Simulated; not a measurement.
# Geometry relaxation, with input and output: SiN2H4

System: SiN2H4.
Method: B3LYP/def2-SVP, RKS.

Figures and captions count atoms from 1; the log counts them from 0 in places.

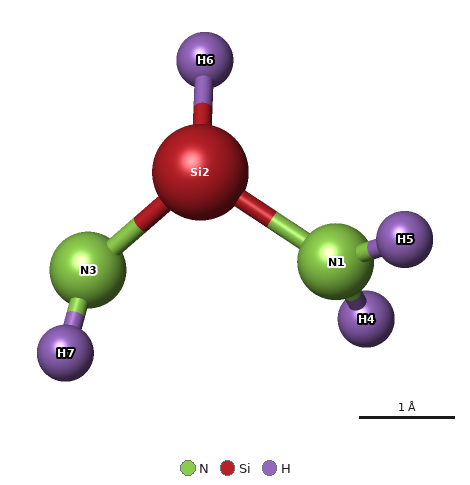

*The starting structure (ball-and-stick view, seen at a tilt; atoms are numbered from 1 in the order of the input).*

Bond lengths as drawn: H–N 1.00 to 1.01 Å, H–Si 1.50 Å and N–Si 1.71 to 1.72 Å.

Summary:

```json
{"quantity": "outcome", "value": "converged"}
{"quantity": "total energy", "value": "−401.241097 hartree"}
{"quantity": "basis functions", "value": "66"}
{"quantity": "largest force", "value": "0.004 eV/Å"}
{"quantity": "SCF solution under orbital rotations", "value": "stable"}
{"quantity": "dipole moment", "value": "3.90 D"}
{"quantity": "hardware", "value": "1 thread of Arm Neoverse V1, 24 GiB of memory available, shared host"}
{"quantity": "wall time", "value": "20 s"}
{"quantity": "peak memory", "value": "0.12 GiB"}
```

Input:
```yaml
crystal:
  periodic: [false, false, false]
  atoms:
    - symbol: N
      position_ang: [-1.027000, 0.622100, -0.768300]
    - symbol: Si
      position_ang: [0.527700, 0.579900, -0.050700]
    - symbol: N
      position_ang: [0.789500, -1.052600, 0.425100]
    - symbol: H
      position_ang: [-1.817900, 0.144500, -0.364600]
    - symbol: H
      position_ang: [-1.296600, 1.349400, -1.406800]
    - symbol: H
      position_ang: [0.716400, 1.354100, 1.225100]
    - symbol: H
      position_ang: [0.730800, -1.794000, -0.255200]
basis:
  gaussian:
    orbitals: def2-SVP
hamiltonian:
  xc: {name: B3LYP}
relax: {}
```

Run as:
```bash
dft run in.yaml --threads 1 --pin off --max-ram 3480MiB --events-out events.jsonl --progress --plain --runs-dir runs
```

Log:
```
The last accepted step is kept in runs//last_step.txt (removed where the run ends without a failure and the disk answers)
Functional definition: B3LYP
  name "B3LYP"
  parameter a0 = 0.2
  parameter ax = 0.72
  parameter ac = 0.81
  exchange = (1 - a0 - ax)*slater_x + ax*b88_x + a0*exact_x
  correlation = (1 - ac)*vwn_rpa_c + ac*lyp_c
711 factors; integrals over basis functions are off by at most 2.6e-4 eV
mean field evaluation 1: about -10900.4631 eV, gradient 8.4e1 eV
mean field evaluation 2: about -10808.0436 eV, gradient 1.6e2 eV
mean field evaluation 4: about -10915.9889 eV, gradient 1.9e1 eV
mean field evaluation 8: about -10916.7622 eV, gradient 1.1e-1 eV
mean field evaluation 16: about -10916.7636 eV, gradient 2.8e-5 eV
mean field -10916.76357525 eV, -401.1836617421 hartree, gradient 2.8e-5 eV, S^2 0.000000; 0 other end points of the search recorded, 0 dependent functions left out
the calculation of the forces begins
reference -10916.76378939 eV, -401.1836696117 hartree; 16, 16 occupied and 50, 50 virtual orbitals, 711 factors
relax step   1: F+E_penalty+E_count = -10916.76357525 eV  Δ(F+E_penalty+E_count) = +0.000e0 eV  max|allowed force component| = 4.286e0 eV/Å  Δτ_max = 0.0000 Å  (27 SCF iters, accepted)
these checks for a lower state are left out or cut short: starts, cluster_reference, orbital_swaps, neighbouring_geometries, increment
711 factors; integrals over basis functions are off by at most 2.8e-4 eV
mean field -10917.47692288 eV, -401.2098767843 hartree, gradient 6.4e-5 eV, S^2 0.000000; 0 other end points of the search recorded, 0 dependent functions left out
the calculation of the forces begins
reference -10917.47713694 eV, -401.2098846508 hartree; 16, 16 occupied and 50, 50 virtual orbitals, 711 factors
relax step   2: F+E_penalty+E_count = -10917.47692288 eV  Δ(F+E_penalty+E_count) = -7.133e-1 eV  max|allowed force component| = 3.414e0 eV/Å  Δτ_max = 0.1949 Å  (30 SCF iters, accepted)
these checks for a lower state are left out or cut short: starts, cluster_reference, orbital_swaps, neighbouring_geometries, increment
711 factors; integrals over basis functions are off by at most 2.9e-4 eV
mean field -10917.85038521 eV, -401.2236012717 hartree, gradient 1.6e-5 eV, S^2 0.000000; 0 other end points of the search recorded, 0 dependent functions left out
the calculation of the forces begins
reference -10917.85060073 eV, -401.2236091920 hartree; 16, 16 occupied and 50, 50 virtual orbitals, 711 factors
relax step   3: F+E_penalty+E_count = -10917.85038521 eV  Δ(F+E_penalty+E_count) = -3.735e-1 eV  max|allowed force component| = 1.871e0 eV/Å  Δτ_max = 0.1949 Å  (30 SCF iters, accepted)
these checks for a lower state are left out or cut short: starts, cluster_reference, orbital_swaps, neighbouring_geometries, increment
711 factors; integrals over basis functions are off by at most 3.2e-4 eV
mean field evaluation 32: about -10918.0579 eV, gradient 2.6e-1 eV
mean field -10918.05849691 eV, -401.2312492354 hartree, gradient 2.0e-5 eV, S^2 0.000000; 0 other end points of the search recorded, 0 dependent functions left out
the calculation of the forces begins
reference -10918.05871213 eV, -401.2312571446 hartree; 16, 16 occupied and 50, 50 virtual orbitals, 711 factors
relax step   4: F+E_penalty+E_count = -10918.05849691 eV  Δ(F+E_penalty+E_count) = -2.081e-1 eV  max|allowed force component| = 1.038e0 eV/Å  Δτ_max = 0.2000 Å  (28 SCF iters, accepted)
these checks for a lower state are left out or cut short: starts, cluster_reference, orbital_swaps, neighbouring_geometries, increment
711 factors; integrals over basis functions are off by at most 3.7e-4 eV
mean field -10918.19350540 eV, -401.2362107060 hartree, gradient 2.1e-5 eV, S^2 0.000000; 0 other end points of the search recorded, 0 dependent functions left out
the calculation of the forces begins
reference -10918.19372038 eV, -401.2362186063 hartree; 16, 16 occupied and 50, 50 virtual orbitals, 711 factors
relax step   5: F+E_penalty+E_count = -10918.19350540 eV  Δ(F+E_penalty+E_count) = -1.350e-1 eV  max|allowed force component| = 7.156e-1 eV/Å  Δτ_max = 0.1910 Å  (27 SCF iters, accepted)
these checks for a lower state are left out or cut short: starts, cluster_reference, orbital_swaps, neighbouring_geometries, increment
711 factors; integrals over basis functions are off by at most 4.1e-4 eV
mean field -10918.29336326 eV, -401.2398804146 hartree, gradient 1.6e-5 eV, S^2 0.000000; 0 other end points of the search recorded, 0 dependent functions left out
the calculation of the forces begins
reference -10918.29357952 eV, -401.2398883621 hartree; 16, 16 occupied and 50, 50 virtual orbitals, 711 factors
relax step   6: F+E_penalty+E_count = -10918.29336326 eV  Δ(F+E_penalty+E_count) = -9.986e-2 eV  max|allowed force component| = 3.582e-1 eV/Å  Δτ_max = 0.2000 Å  (27 SCF iters, accepted)
these checks for a lower state are left out or cut short: starts, cluster_reference, orbital_swaps, neighbouring_geometries, increment
711 factors; integrals over basis functions are off by at most 4.6e-4 eV
mean field -10918.31567559 eV, -401.2407003778 hartree, gradient 1.6e-5 eV, S^2 0.000000; 0 other end points of the search recorded, 0 dependent functions left out
the calculation of the forces begins
reference -10918.31589269 eV, -401.2407083562 hartree; 16, 16 occupied and 50, 50 virtual orbitals, 711 factors
relax step   7: F+E_penalty+E_count = -10918.31567559 eV  Δ(F+E_penalty+E_count) = -2.231e-2 eV  max|allowed force component| = 6.178e-1 eV/Å  Δτ_max = 0.1996 Å  (27 SCF iters, accepted)
these checks for a lower state are left out or cut short: starts, cluster_reference, orbital_swaps, neighbouring_geometries, increment
711 factors; integrals over basis functions are off by at most 4.5e-4 eV
mean field -10918.32520084 eV, -401.2410504242 hartree, gradient 4.0e-5 eV, S^2 0.000000; 0 other end points of the search recorded, 0 dependent functions left out
the calculation of the forces begins
reference -10918.32541936 eV, -401.2410584546 hartree; 16, 16 occupied and 50, 50 virtual orbitals, 711 factors
relax step   8: F+E_penalty+E_count = -10918.32520084 eV  Δ(F+E_penalty+E_count) = -9.525e-3 eV  max|allowed force component| = 8.223e-2 eV/Å  Δτ_max = 0.0564 Å  (24 SCF iters, accepted)
these checks for a lower state are left out or cut short: starts, cluster_reference, orbital_swaps, neighbouring_geometries, increment
711 factors; integrals over basis functions are off by at most 4.6e-4 eV
mean field evaluation 64: about -10918.3282 eV, gradient 3.4e-3 eV
mean field -10918.32621686 eV, -401.2410877622 hartree, gradient 3.5e-5 eV, S^2 0.000000; 0 other end points of the search recorded, 0 dependent functions left out
the calculation of the forces begins
reference -10918.32643494 eV, -401.2410957765 hartree; 16, 16 occupied and 50, 50 virtual orbitals, 711 factors
relax step   9: F+E_penalty+E_count = -10918.32621686 eV  Δ(F+E_penalty+E_count) = -1.016e-3 eV  max|allowed force component| = 3.701e-2 eV/Å  Δτ_max = 0.0162 Å  (24 SCF iters, accepted)
these checks for a lower state are left out or cut short: starts, cluster_reference, orbital_swaps, neighbouring_geometries, increment
711 factors; integrals over basis functions are off by at most 4.6e-4 eV
mean field -10918.32625873 eV, -401.2410893011 hartree, gradient 4.4e-5 eV, S^2 0.000000; 0 other end points of the search recorded, 0 dependent functions left out
the calculation of the forces begins
reference -10918.32647685 eV, -401.2410973169 hartree; 16, 16 occupied and 50, 50 virtual orbitals, 711 factors
relax step  10: F+E_penalty+E_count = -10918.32625873 eV  Δ(F+E_penalty+E_count) = -4.187e-5 eV  max|allowed force component| = 3.363e-3 eV/Å  Δτ_max = 0.0022 Å  (19 SCF iters, accepted)
```

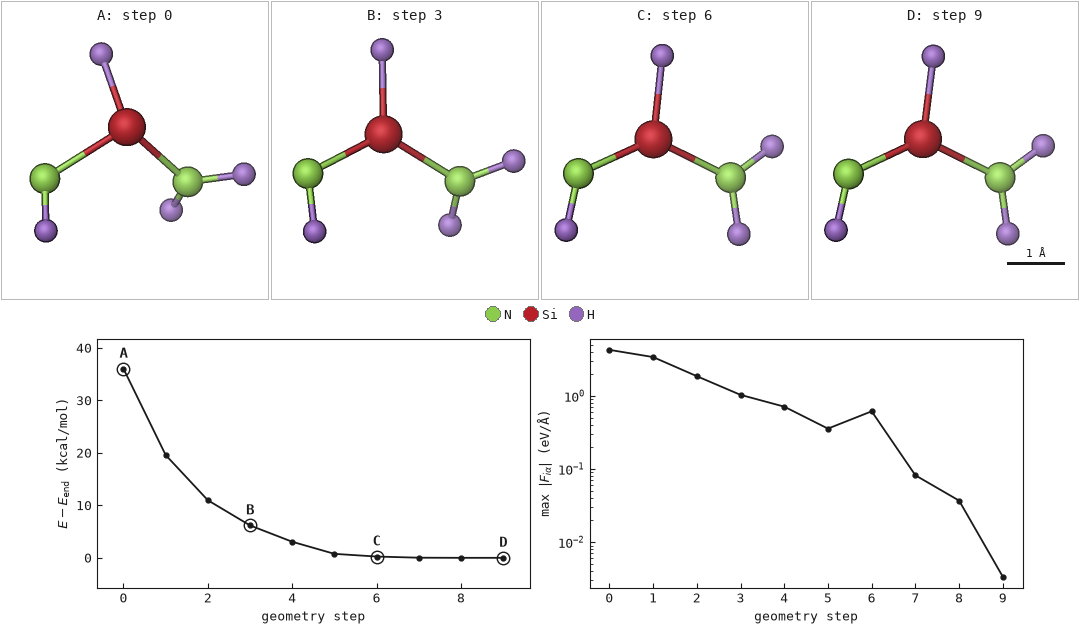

*Frames of the relaxation (ball-and-stick view, seen at a tilt) above the curves, on which the letters mark them (the first geometry is step 0 here and step 1 in the log).*

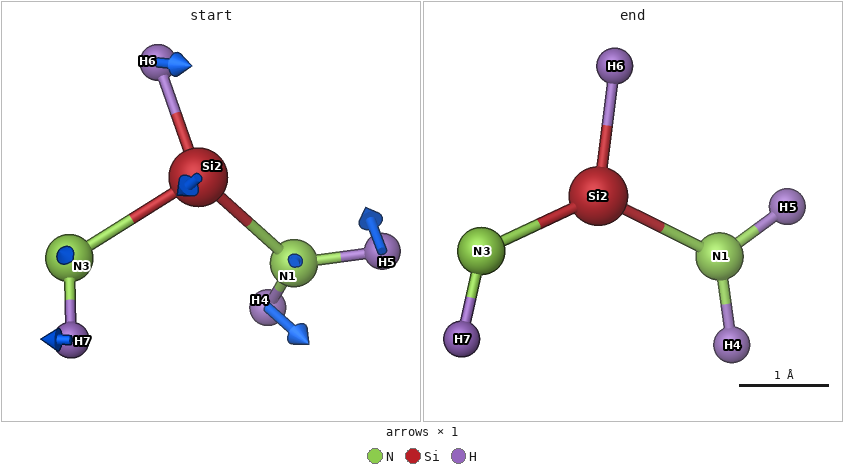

*Before (left) and after (right) the relaxation, at one scale (ball-and-stick view, seen at a tilt). The blue arrows give the displacements, at true length.*

The atom that moves furthest after the best rigid fit is H4 (0.83 Å). Largest moves by element: H 0.83 Å, Si 0.43 Å, N 0.26 Å. Among the contacts that change: Si2–N3 1.720 → 1.597 Å, Si2–H6 1.504 → 1.476 Å, N1–H5 1.005 → 1.015 Å, N3–H7 1.008 → 1.017 Å. Among the angles that change: N1–Si2–N3 106.1° → 133.6°, N3–Si2–H6 103.6° → 119.1°, N1–Si2–H6 117.2° → 107.2°. The energy falls by 36.0 kcal/mol in 9 geometry steps. Largest force component: 4.3 eV/Å at the start, 0.0034 eV/Å at the end. (Atoms are counted from 1 in the order of the input.)

```
711 factors; integrals over basis functions are off by at most 4.6e-4 eV
mean field -10918.32625873 eV, -401.2410893011 hartree, gradient 4.4e-5 eV, S^2 0.000000; 1 other end points of the search recorded, 0 dependent functions left out
the calculation of the forces begins
reference -10918.32647685 eV, -401.2410973169 hartree; 16, 16 occupied and 50, 50 virtual orbitals, 711 factors
Total energy: -10918.32647685 eV, -401.2410973169 hartree
Atom 0 at    -1.124941     0.722837    -0.685239 Å, force     0.003358    -0.000098     0.002295 eV/Å
Atom 1 at     0.293237     0.294325     0.163513 Å, force    -0.002378     0.002337    -0.001171 eV/Å
Atom 2 at     1.039470    -1.091275     0.433796 Å, force     0.001643    -0.002446     0.000613 eV/Å
Atom 3 at    -1.720694     0.059873    -1.169945 Å, force    -0.000937    -0.001898    -0.000864 eV/Å
Atom 4 at    -1.457656     1.679592    -0.753769 Å, force    -0.001304     0.003363    -0.000495 eV/Å
Atom 5 at     0.862903     1.537616     0.719564 Å, force    -0.000873    -0.002572    -0.000896 eV/Å
Atom 6 at     0.730580    -1.999568     0.096682 Å, force     0.000492     0.001315     0.000517 eV/Å
Dipole moment:    -0.646386     0.329231    -0.366370 e Å
```

Trajectory as extended XYZ (Å, eV, eV/Å), 10 frames, from step=1 to step=10:
```
7
Properties=species:S:1:pos:R:3:forces:R:3 step=1 energy=-10916.76358
N    -1.0270    0.6221   -0.7683    0.2718   1.2293  -0.9351
Si    0.5277    0.5799   -0.0507   -0.8306  -4.2857   2.4253
N     0.7895   -1.0526    0.4251    1.4570   2.8899  -0.3262
H    -1.8179    0.1445   -0.3646   -0.0429  -0.2640   0.1152
H    -1.2966    1.3494   -1.4068   -0.4345   0.3573  -0.2848
H     0.7164    1.3541    1.2251    0.1597   0.5980  -0.5154
H     0.7308   -1.7940   -0.2552   -0.5804  -0.5249  -0.4789
7
Properties=species:S:1:pos:R:3:forces:R:3 step=2 energy=-10917.47692
N    -1.0478    0.6333   -0.7847    0.4353   0.7273  -0.2655
Si    0.4523    0.5000    0.0592   -0.1944  -3.4138   1.5185
N     0.9822   -1.0783    0.4110   -0.4248   1.7107  -1.1518
H    -1.8564    0.1387   -0.4277   -0.0585  -0.1189  -0.0422
H    -1.2942    1.3951   -1.4046   -0.1562   0.1077   0.0045
H     0.7382    1.4391    1.2070    0.1285   0.0774  -0.6921
H     0.6486   -1.8245   -0.2557    0.2701   0.9096   0.6286
7
Properties=species:S:1:pos:R:3:forces:R:3 step=3 energy=-10917.85038
N    -1.0743    0.6431   -0.7882    0.3846   0.1970   0.3346
Si    0.3464    0.3928    0.1828    0.5091  -1.8706   0.7321
N     1.0596   -1.1074    0.4196   -1.0668   1.6048  -0.8106
H    -1.9117    0.1317   -0.5110    0.0874   0.0497  -0.2414
H    -1.2776    1.4518   -1.3719   -0.0067  -0.0308   0.2047
H     0.8048    1.5004    1.1287   -0.2104  -0.4015  -0.7367
H     0.6757   -1.8089   -0.2553    0.3029   0.4514   0.5173
7
Properties=species:S:1:pos:R:3:forces:R:3 step=4 energy=-10918.05850
N    -1.0699    0.6573   -0.7661   -0.0799   0.2472   0.2008
Si    0.3212    0.3655    0.2044    0.4808  -1.0380   0.4437
N     1.0504   -1.0873    0.4326   -0.7107   0.7442  -0.4897
H    -1.8693    0.0254   -0.6750    0.2642   0.1895  -0.2526
H    -1.3045    1.5416   -1.2171   -0.0307  -0.1684   0.2085
H     0.8507    1.5077    1.0187   -0.2030  -0.1037  -0.4449
H     0.6442   -1.8068   -0.1929    0.2794   0.1293   0.3342
7
Properties=species:S:1:pos:R:3:forces:R:3 step=5 energy=-10918.19350
N    -1.0788    0.6873   -0.7212   -0.5316  -0.5016   0.1257
Si    0.2954    0.3254    0.2297    0.2476   0.2077   0.0715
N     1.0361   -1.0860    0.4456   -0.1287   0.0185  -0.0836
H    -1.8104   -0.0350   -0.8464    0.5865   0.7156  -0.1468
H    -1.3319    1.6123   -1.0568   -0.1262  -0.0851   0.0908
H     0.8678    1.5323    0.8860   -0.1562  -0.0816  -0.1759
H     0.6447   -1.8329   -0.1323    0.1086  -0.2735   0.1182
7
Properties=species:S:1:pos:R:3:forces:R:3 step=6 energy=-10918.29336
N    -1.0880    0.7058   -0.6860   -0.3582   0.1020  -0.1154
Si    0.3139    0.3154    0.2018    0.0755  -0.2203  -0.0241
N     1.0434   -1.0977    0.4403   -0.0834   0.3020   0.0076
H    -1.7401    0.0055   -1.0291    0.1435  -0.0458  -0.0330
H    -1.4237    1.6432   -0.8915    0.1324   0.0170   0.1399
H     0.8613    1.5496    0.7897    0.0549   0.0465   0.0020
H     0.6560   -1.9184   -0.0205    0.0353  -0.2014   0.0230
7
Properties=species:S:1:pos:R:3:forces:R:3 step=7 energy=-10918.31568
N    -1.1287    0.7267   -0.6888    0.0723  -0.1610  -0.0152
Si    0.2890    0.2977    0.1537    0.1719   0.4526   0.1747
N     1.0312   -1.0809    0.4439   -0.0296  -0.6178  -0.1534
H    -1.6808    0.0543   -1.2100   -0.0830   0.0288   0.0019
H    -1.5038    1.6659   -0.7101   -0.0569   0.1435  -0.0442
H     0.9061    1.5342    0.7086   -0.1961  -0.1368  -0.1013
H     0.7099   -1.9945    0.1073    0.1214   0.2906   0.1375
7
Properties=species:S:1:pos:R:3:forces:R:3 step=8 energy=-10918.32520
N    -1.1219    0.7269   -0.6887    0.0162  -0.0624   0.0178
Si    0.2961    0.2922    0.1629   -0.0822   0.0554  -0.0561
N     1.0462   -1.0931    0.4221   -0.0108   0.0381   0.0556
H    -1.7177    0.0633   -1.1740    0.0181   0.0137   0.0113
H    -1.4648    1.6810   -0.7480    0.0257  -0.0064   0.0134
H     0.8576    1.5392    0.7197    0.0293  -0.0218  -0.0012
H     0.7275   -2.0061    0.1106    0.0038  -0.0166  -0.0409
7
Properties=species:S:1:pos:R:3:forces:R:3 step=9 energy=-10918.32622
N    -1.1248    0.7221   -0.6862    0.0041   0.0252   0.0080
Si    0.2934    0.2957    0.1638    0.0034  -0.0370  -0.0048
N     1.0388   -1.0909    0.4339   -0.0010   0.0149   0.0008
H    -1.7205    0.0588   -1.1706    0.0034   0.0009   0.0025
H    -1.4584    1.6789   -0.7529   -0.0021  -0.0098  -0.0041
H     0.8649    1.5377    0.7203   -0.0067   0.0034  -0.0027
H     0.7294   -1.9988    0.0962   -0.0011   0.0024   0.0003
7
Properties=species:S:1:pos:R:3:forces:R:3 step=10 energy=-10918.32626
N    -1.1249    0.7228   -0.6852    0.0034  -0.0001   0.0023
Si    0.2932    0.2943    0.1635   -0.0024   0.0023  -0.0012
N     1.0395   -1.0913    0.4338    0.0016  -0.0024   0.0006
H    -1.7207    0.0599   -1.1699   -0.0009  -0.0019  -0.0009
H    -1.4577    1.6796   -0.7538   -0.0013   0.0034  -0.0005
H     0.8629    1.5376    0.7196   -0.0009  -0.0026  -0.0009
H     0.7306   -1.9996    0.0967    0.0005   0.0013   0.0005
```

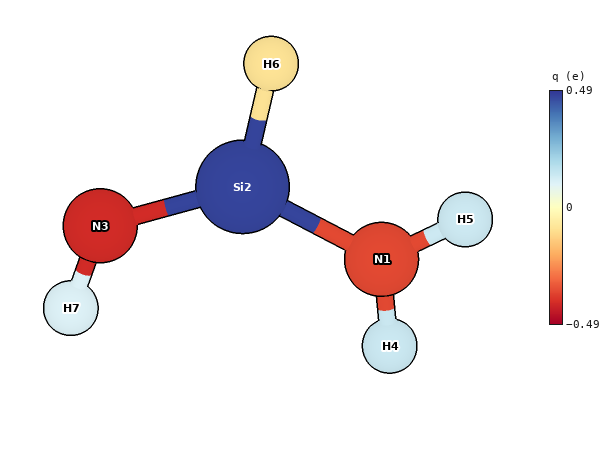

*Mulliken charges, as the colour of each atom (ball-and-stick view, seen at a tilt; atoms are numbered from 1 in the order of the input).*

By element: N −0.40 to −0.35, Si +0.46 and H −0.09 to +0.13 e.
